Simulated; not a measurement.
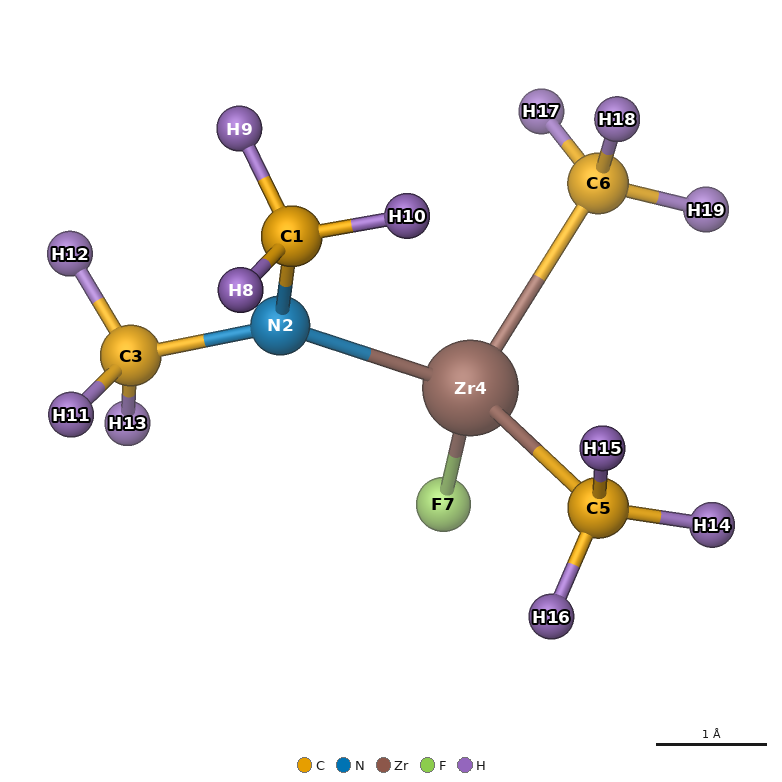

Orthographic view. Distant atoms are faded towards the background colour. Charge 0, singlet. The computed structure is the end point of a PBE0-D4/def2-TZVP optimisation. No frequency run is at hand to confirm it as a minimum.

List the bonded neighbours of every atom.

C1: N2, H8, H9, H10
N2: C1, C3, Zr4
C3: N2, H11, H12, H13
Zr4: N2, C5, C6, F7
C5: Zr4, H14, H15, H16
C6: Zr4, H17, H18, H19
F7: Zr4
(terminal hydrogens appear only as neighbours)

Run time: the PBE0-D4/def2-TZVP relaxation behind this took 84 s of wall time on one NVIDIA H100 GPU, with 2 threads (processor not recorded). Shared GPU; development build.
